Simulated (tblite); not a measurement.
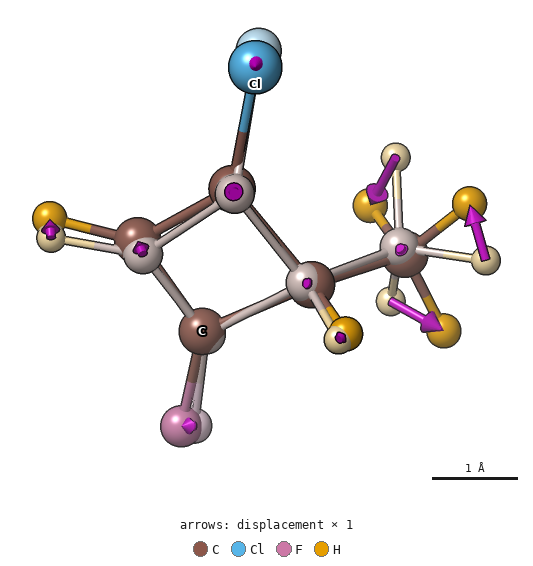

A relaxation of C₅H₅ClF (multiplicity 2). The starting structure is drawn faded, the final one solid; purple arrows show the displacements, at their true length. The two geometries are superimposed by the best rigid fit.

The picture is a ball-and-stick view, seen at a tilt.

Method: GFN2-xTB geometry optimisation, gas phase (tblite). 

What did the optimiser do to the structure, and how much energy did it gain?

Answer. Over 82 geometry steps the energy falls by 105.1 kJ/mol. The atom that moves furthest after the best rigid fit is the Cl atom (1.01 Å). By element the largest moves are Cl 1.01 Å, H 0.91 Å, C 0.27 Å, F 0.20 Å. Among the contacts that change: C–Cl 1.759 → 1.677 Å, C–C 1.480 → 1.399 Å, C–C 1.319 → 1.378 Å, C–C 1.474 → 1.528 Å. Bond angles that change, for instance: Cl–C–C 117.5° → 135.3°, C–C–Cl 119.5° → 132.0°, C–C–C 82.6° → 92.6°. Groups turn about C–C by about 45°. Cost: 0.48 s on 1 thread of Arm Neoverse V1 (shared host).
